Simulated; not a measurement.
# AlCl2HO···H2: what the fields show

Input file:

```
crystal:
  periodic: [false, false, false]
  atoms:
    - { symbol: Al, position_ang: [-0.03758, -0.238062, 0.062262] }
    - { symbol: O, position_ang: [0.02481, -0.364452, 1.810013] }
    - { symbol: H, position_ang: [-0.832298, -0.369563, 2.282018] }
    - { symbol: Cl, position_ang: [1.777004, -0.360627, -0.987285] }
    - { symbol: Cl, position_ang: [-1.85231, -0.034094, -0.997765] }
    - { symbol: H, position_ang: [0.40188, 2.344683, 0.937952] }
    - { symbol: H, position_ang: [0.312894, 1.792816, 1.378705] }
basis:
  gaussian: { orbitals: "6-31G*" }
hamiltonian:
  xc: blyp
  dispersion: d4
relax:
  f_tol: 0.03
  max_steps: 50
output:
  orbitals: {}
```

Command:

```sh
dft run input.yaml --threads 1 --pin off --max-ram 2048MiB --backend cpu --events-out ev --progress --plain --runs-dir out
```

The fields are those of the relaxed geometry.

Theory: RKS BLYP-D4/6-31G*.

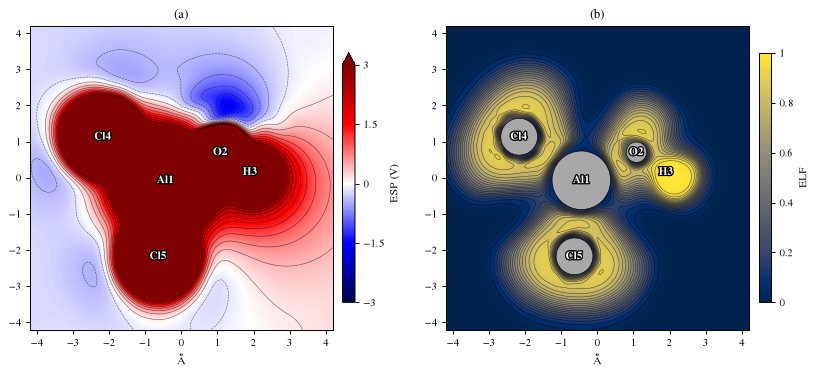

Figure 1. (a) molecular electrostatic potential; (b) electron localisation function on the plane of atoms Al1, O2 and H3. Grey discs cover the atomic cores in the ELF map.

**Describe what can be read from this map.**

The section cuts through Al, O, H and Cl sites. Al–O (1.71 Å): the ELF peaks at about 0.85 in the valence shell of O, 0.6 Å from its nucleus, and is about 0.45 at the midpoint. Al–Cl (2.10 Å): the ELF peaks at about 0.85 in the valence shell of Cl, 0.9 Å from its nucleus, and is about 0.80 at the midpoint. O–H (0.98 Å): the ELF climbs to about 1 towards the hydrogen, as it does in any bond to H (a covalent bond by its length). The ELF also peaks beside Cl5, Cl4 and O2, away from the bonds: lone-pair regions. Outside the dense part of the complex the potential is most negative (−1.6 V) near O2.

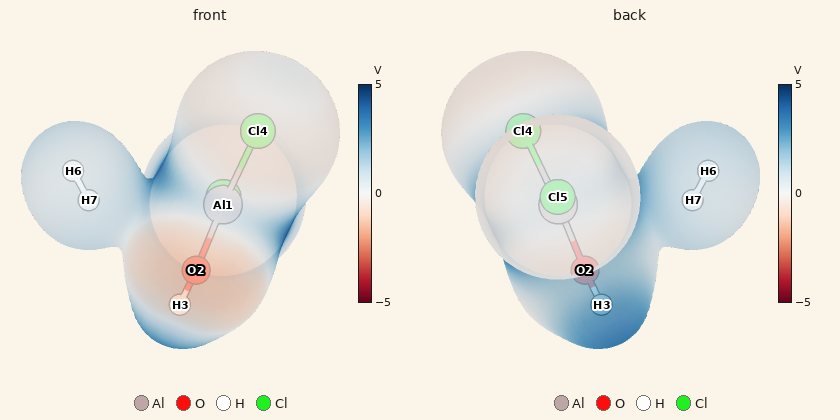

Figure 2. The molecular electrostatic potential painted on the density surface at 0.004 e/bohr³, seen from the front and from behind; the colour scale runs from red (negative) to blue (positive).

**Describe the electrostatic potential map.**

The most negative region (about −1.4 V, or −32 kcal/mol for a unit charge) lies over O2, the most positive (about +4.5 V, or +104 kcal/mol for a unit charge) over Al1. Cl4 shows a σ-hole: about +0.2 V at the tip opposite its bond, against about −0.3 V on its flanks. O2 is a likely acceptor of a hydrogen bond.

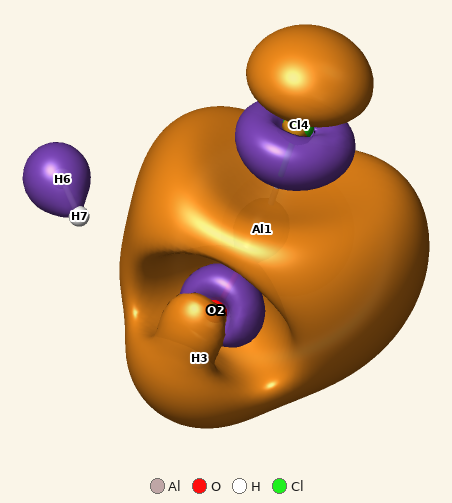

Figure 3. The LUMO at ±0.06 Å⁻³ᐟ² (orange and purple are the two phases), seen across its widest extent.

**Describe this orbital and give its energy.**

By Hirshfeld shares it lies mainly on Al1 (about 50 %), Cl5 (about 15 %), Cl4 (about 15 %) and O2 (about 10 %). Its energy is −1.88 eV.

Timing: the BLYP-D4/6-31G* relaxation behind this (7 atoms in its input) took 20 s of wall time on one thread of Arm Neoverse V2, with a peak memory of 0.12 GiB. The host was shared, and the program was a development build.
